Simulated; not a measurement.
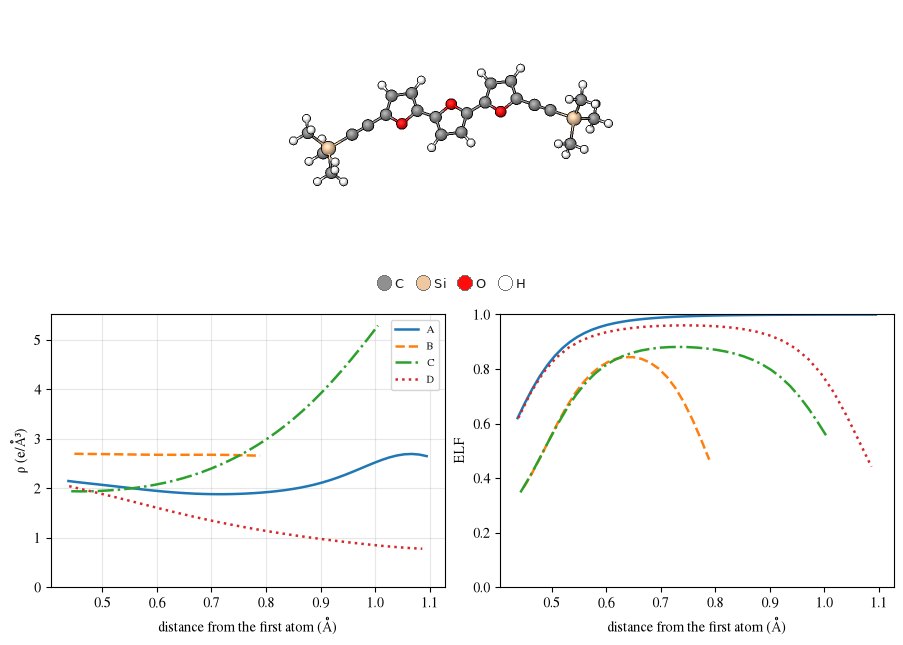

Figure 1: C22H24O3Si2 (SMILES C[Si](C)(C)C#Cc1ccc(-c2ccc(-c3ccc(C#C[Si](C)(C)C)o3)o2)o1). Electron density and ELF along straight lines between neighbouring atoms. The curves leave out the atomic cores. The structure is drawn too.

Geometry: PBE-D4/def2-SVP.

Theory: RKS PBE0-D4/def2-TZVP.

Input

```
crystal:
  periodic: [false, false, false]
  atoms:
    - {symbol: C, position_ang: [-8.416655, 2.000915, -1.653874]}
    - {symbol: Si, position_ang: [-8.646502, 0.762622, -0.244669]}
    - {symbol: C, position_ang: [-9.517742, 1.575845, 1.222992]}
    - {symbol: C, position_ang: [-9.623256, -0.744853, -0.834547]}
    - {symbol: C, position_ang: [-6.971174, 0.202193, 0.301967]}
    - {symbol: C, position_ang: [-5.846770, -0.169695, 0.662048]}
    - {symbol: C, position_ang: [-4.577774, -0.603089, 1.084825]}
    - {symbol: C, position_ang: [-4.165076, -1.468729, 2.095103]}
    - {symbol: C, position_ang: [-2.747506, -1.518267, 2.044402]}
    - {symbol: C, position_ang: [-2.368921, -0.677547, 1.002267]}
    - {symbol: C, position_ang: [-1.093762, -0.311561, 0.461776]}
    - {symbol: C, position_ang: [-0.718845, 0.528521, -0.580027]}
    - {symbol: C, position_ang: [0.700147, 0.485378, -0.638545]}
    - {symbol: C, position_ang: [1.107863, -0.378470, 0.371031]}
    - {symbol: C, position_ang: [2.398561, -0.822446, 0.805938]}
    - {symbol: C, position_ang: [2.809799, -1.686420, 1.816210]}
    - {symbol: C, position_ang: [4.227118, -1.723313, 1.750100]}
    - {symbol: C, position_ang: [4.607164, -0.882750, 0.706395]}
    - {symbol: C, position_ang: [5.861077, -0.527069, 0.179086]}
    - {symbol: C, position_ang: [6.972329, -0.223637, -0.274016]}
    - {symbol: Si, position_ang: [8.627023, 0.236439, -0.959560]}
    - {symbol: C, position_ang: [8.360671, 1.546774, -2.295259]}
    - {symbol: C, position_ang: [9.428176, -1.310446, -1.694345]}
    - {symbol: C, position_ang: [9.690063, 0.921667, 0.445690]}
    - {symbol: O, position_ang: [3.477612, -0.333466, 0.131832]}
    - {symbol: O, position_ang: [0.017028, -0.864681, 1.041943]}
    - {symbol: O, position_ang: [-3.467958, -0.121617, 0.418415]}
    - {symbol: H, position_ang: [-9.401285, 2.364626, -2.014485]}
    - {symbol: H, position_ang: [-7.825814, 2.877802, -1.320473]}
    - {symbol: H, position_ang: [-7.886284, 1.535788, -2.509188]}
    - {symbol: H, position_ang: [-8.946399, 2.453025, 1.588111]}
    - {symbol: H, position_ang: [-9.626070, 0.863152, 2.065496]}
    - {symbol: H, position_ang: [-10.531804, 1.920278, 0.931267]}
    - {symbol: H, position_ang: [-10.638207, -0.444420, -1.168749]}
    - {symbol: H, position_ang: [-9.112684, -1.241584, -1.684114]}
    - {symbol: H, position_ang: [-9.735777, -1.488987, -0.020279]}
    - {symbol: H, position_ang: [-4.830583, -1.998294, 2.784428]}
    - {symbol: H, position_ang: [-2.069422, -2.092647, 2.683276]}
    - {symbol: H, position_ang: [-1.403700, 1.099510, -1.214811]}
    - {symbol: H, position_ang: [1.363704, 1.015319, -1.329092]}
    - {symbol: H, position_ang: [2.152982, -2.219519, 2.510674]}
    - {symbol: H, position_ang: [4.913574, -2.293365, 2.384405]}
    - {symbol: H, position_ang: [9.331822, 1.853430, -2.736448]}
    - {symbol: H, position_ang: [7.871986, 2.449017, -1.875370]}
    - {symbol: H, position_ang: [7.718591, 1.157854, -3.111156]}
    - {symbol: H, position_ang: [10.427324, -1.069469, -2.113539]}
    - {symbol: H, position_ang: [9.559486, -2.095133, -0.922032]}
    - {symbol: H, position_ang: [8.804636, -1.732381, -2.508209]}
    - {symbol: H, position_ang: [10.695404, 1.205002, 0.070121]}
    - {symbol: H, position_ang: [9.822914, 0.167664, 1.247748]}
    - {symbol: H, position_ang: [9.222913, 1.821025, 0.895236]}
basis:
  gaussian: {orbitals: def2-TZVP, fitting: {mean_field: def2-universal-jkfit}, initial_orbitals: start.molden}
hamiltonian: {xc: pbe0, dispersion: d4}
scf: {omitted_lower_state_checks: [starts]}
output: {orbitals: {seedname: orbitals}}
```

Launched as:

```sh
dft run in.yaml --threads 2 --pin off --events-out ev --progress --plain --max-ram 20480MiB --backend cuda --devices 0, --max-vram 18GiB
```

**Which curve belongs to which contact (C–C, C–H, C–O and C–Si)? The first atom named is at distance zero.**

Curve A: C–H (1.09 Å): ρ is about 2 e/Å³ halfway; the ELF climbs to about 1 towards the hydrogen, as it does in any bond to H (a covalent bond by its length). Curve B: C–C (1.24 Å): ρ at the midpoint is about 2.7 e/Å³; the ELF peaks at about 0.85 between the atoms; a multiple bond. Curve C: C–O (1.36 Å): ρ is about 2.3 e/Å³ halfway, with its minimum of 1.9 e/Å³ about 0.5 Å from C; the ELF peaks at about 0.90 between the atoms, as expected for a shared but strongly polarised pair. Curve D: C–Si (1.85 Å): the density is about 0.94 e/Å³ at the midpoint; the ELF peaks at about 0.95 between the atoms; localised, covalent bonding.

Cost: the PBE0-D4/def2-TZVP single point behind this (51 atoms in its input) took 4.5 s on one NVIDIA H100 GPU, with 2 threads of AMD EPYC 7R13. The host and GPU were shared, so the time is rough. The program was a development build.
